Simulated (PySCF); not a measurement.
# C₈H₉N: NMR shielding calculation

System: C₈H₉N.
Method: GIAO B3LYP/pcSseg-1 NMR shielding, non-relativistic, gas phase (PySCF 2.14.0).

The geometry comes from this level: GFN2-xTB. It belongs to a series of runs on one base structure; here: B3LYP/pcSseg-1; guess atom; conv 1e-11. Figures and captions count atoms from 1; the log counts them from 0 in places.

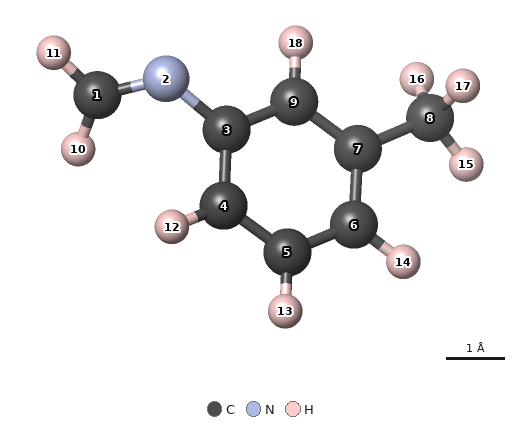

Figure 1. The input geometry (ball-and-stick view, seen at a tilt; atoms are numbered from 1 in the order of the input). Bond lengths as drawn: C–C 1.38 to 1.50 Å, C–H 1.08 to 1.09 Å and C–N 1.25 to 1.39 Å.

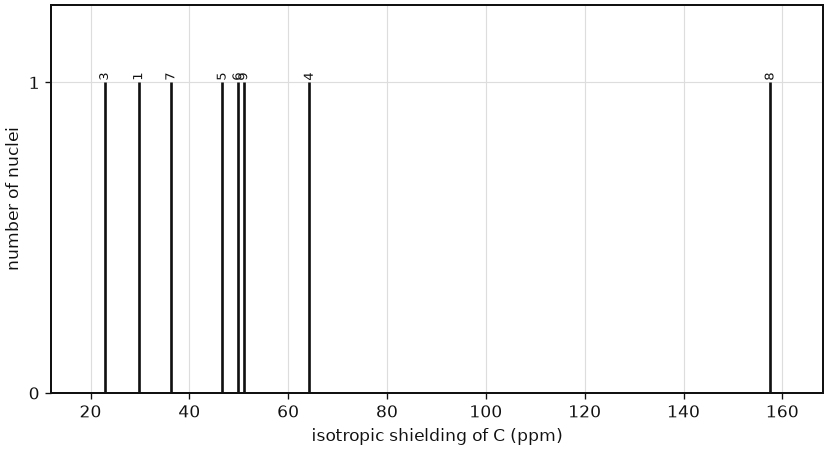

Figure 2. Isotropic shieldings of the carbon nuclei in this fixed geometry, labelled by atom number; shielding grows to the right, so chemical shift grows to the left. The least shielded is C3 (22.8 ppm), the most shielded C8 (157.5 ppm).

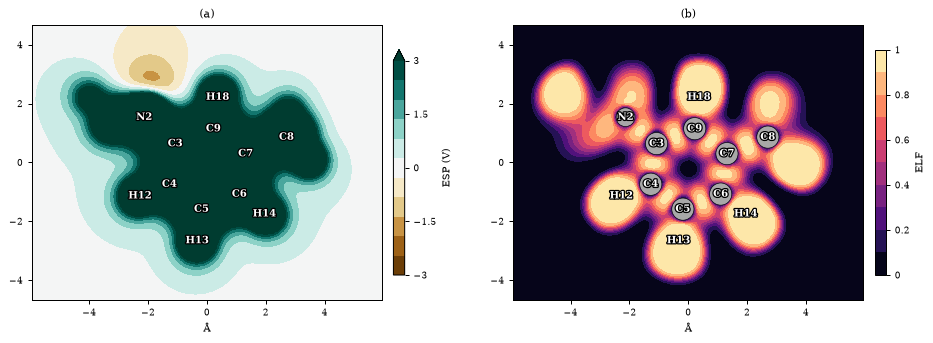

Figure 3. (a) electrostatic potential; (b) electron localisation function on the plane of atoms C3, C4 and H12. Grey discs, where drawn, cover atomic cores. C–C (1.38 Å): the ELF peaks at about 0.95 between the atoms, which marks a covalent bond. C–N (1.39 Å): the ELF peaks at about 0.95 between the atoms (a covalent bond). C–C (1.50 Å): the ELF peaks at about 0.95 between the atoms, as expected for localised, shared-pair bonding.

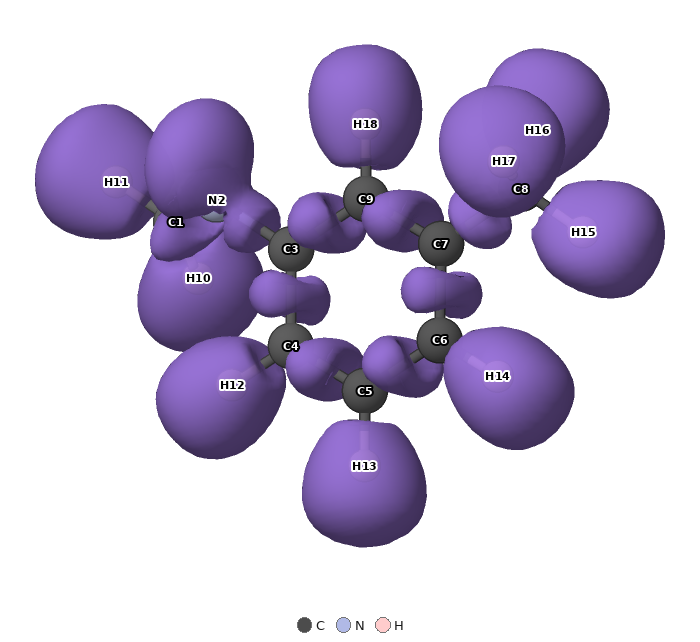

Figure 4. Isosurface of the ELF at 0.75 (purple), seen at a tilt. Only the valence region is drawn (cores and ρ < 0.01 e/Å³ removed). Profiles from the grid: C–N (1.25 Å): the ELF peaks at about 0.90 between the atoms; a double or triple bond.

The input and output of the run follow.

## Input
```
{"job": {"kind": "nmr", "xc": "B3LYP", "basis": "pcSseg-1", "pop": false, "scf": {"guess": "atom", "conv": 1e-11}}, "charge": 0, "multiplicity": 1}
C      3.170264     1.114076    -0.148302
N      2.019165     1.219683    -0.634561
C      0.987487     0.340852    -0.347388
C      1.158218    -1.043214    -0.383739
C      0.073694    -1.872067    -0.171936
C     -1.176240    -1.339090     0.090705
C     -1.363345     0.038360     0.130409
C     -2.719487     0.622458     0.389580
C     -0.279364     0.868498    -0.104752
H      3.467747     0.369164     0.596321
H      3.925854     1.818531    -0.466457
H      2.132742    -1.454030    -0.605499
H      0.205236    -2.944010    -0.205898
H     -2.015831    -1.997363     0.261674
H     -3.365066    -0.098044     0.885905
H     -2.644390     1.514802     1.007198
H     -3.188301     0.906048    -0.553076
H     -0.397142     1.941662    -0.081018
```

The first line tells a small driver script what to run in PySCF; the rest is the geometry in Å.

Launched with:
```bash
OMP_NUM_THREADS=1 python <driver script> task.json out
```

## The program's output
```
final grid: 149008 points
cycle   1  E = -364.4516470979  dE =  3.060e+00  |g| = 1.387e+00  |ddm| = 4.590e+00
cycle   2  E = -364.1427754258  dE =  3.089e-01  |g| = 1.729e+00  |ddm| = 3.809e+00
cycle   3  E = -364.9240207896  dE = -7.812e-01  |g| = 4.101e-01  |ddm| = 2.805e+00
cycle   4  E = -364.9602548637  dE = -3.623e-02  |g| = 1.336e-01  |ddm| = 3.877e-01
cycle   5  E = -364.9635396121  dE = -3.285e-03  |g| = 5.166e-02  |ddm| = 1.618e-01
cycle   6  E = -364.9642420815  dE = -7.025e-04  |g| = 1.288e-02  |ddm| = 6.845e-02
cycle   7  E = -364.9642826587  dE = -4.058e-05  |g| = 5.259e-03  |ddm| = 1.799e-02
cycle   8  E = -364.9642894491  dE = -6.790e-06  |g| = 7.854e-04  |ddm| = 5.468e-03
cycle   9  E = -364.9642895655  dE = -1.164e-07  |g| = 4.386e-04  |ddm| = 1.261e-03
cycle  10  E = -364.9642896178  dE = -5.235e-08  |g| = 9.617e-05  |ddm| = 5.173e-04
cycle  11  E = -364.9642896199  dE = -2.076e-09  |g| = 3.396e-05  |ddm| = 1.191e-04
cycle  12  E = -364.9642896202  dE = -2.558e-10  |g| = 9.571e-06  |ddm| = 3.187e-05
cycle  13  E = -364.9642896202  dE = -1.580e-11  |g| = 5.506e-06  |ddm| = 1.388e-05
cycle  14  E = -364.9642896202  dE = -7.844e-12  |g| = 1.405e-06  |ddm| = 5.803e-06
converged SCF energy = -364.9642896202

GIAO shielding tensors (ppm)
atom      isotropic    diamagn.    paramagn.     s11        s22        s33       span
  0 C       29.736     254.434    -224.698    -54.005     20.166    123.049    177.054
  1 N     -154.383     330.299    -484.682   -497.808   -185.122    219.780    717.587
  2 C       22.848     257.283    -234.436    -64.358     -1.731    134.631    198.989
  3 C       64.277     254.501    -190.223    -26.119     56.196    162.756    188.875
  4 C       46.666     255.206    -208.540    -64.472     35.759    168.712    233.183
  5 C       49.813     252.705    -202.892    -56.533     48.896    157.077    213.609
  6 C       36.262     261.378    -225.116    -68.120      6.051    170.854    238.974
  7 C      157.521     244.324     -86.804    135.236    152.545    184.781     49.545
  8 C       51.022     251.064    -200.042    -41.752     43.974    150.844    192.595
  9 H       24.184      31.905      -7.721     21.314     24.080     27.158      5.845
 10 H       24.573      28.074      -3.501     22.717     24.948     26.053      3.336
 11 H       25.269      33.015      -7.746     21.652     25.960     28.196      6.544
 12 H       24.462      30.893      -6.431     21.289     24.820     27.277      5.989
 13 H       24.677      32.868      -8.191     21.454     23.964     28.613      7.159
 14 H       29.607      28.700       0.907     24.805     29.177     34.839     10.034
 15 H       29.372      28.929       0.443     24.506     28.913     34.695     10.189
 16 H       28.951      27.715       1.236     25.524     26.657     34.670      9.146
 17 H       24.590      34.052      -9.462     21.000     23.228     29.541      8.541
```

## Results in brief

```json
{"quantity": "outcome", "value": "converged"}
{"quantity": "total energy", "value": "−364.964290 hartree"}
{"quantity": "HOMO", "value": "−6.30 eV"}
{"quantity": "LUMO", "value": "−1.24 eV"}
{"quantity": "dipole moment", "value": "1.19 D"}
{"quantity": "isotropic shielding, C", "value": "22.8 to 157.5 ppm"}
{"quantity": "isotropic shielding, N", "value": "−154.4 ppm"}
{"quantity": "isotropic shielding, H", "value": "24.2 to 29.6 ppm"}
{"quantity": "hardware", "value": "1 CPU thread, shared host"}
{"quantity": "wall time", "value": "51 s"}
{"quantity": "peak memory", "value": "0.78 GiB"}
```

## Notes

Settings chosen away from the usual ones: B3LYP/pcSseg-1; guess atom; conv 1e-11.

Hardware used: one thread of Arm Neoverse V1. The machine was shared with other jobs.
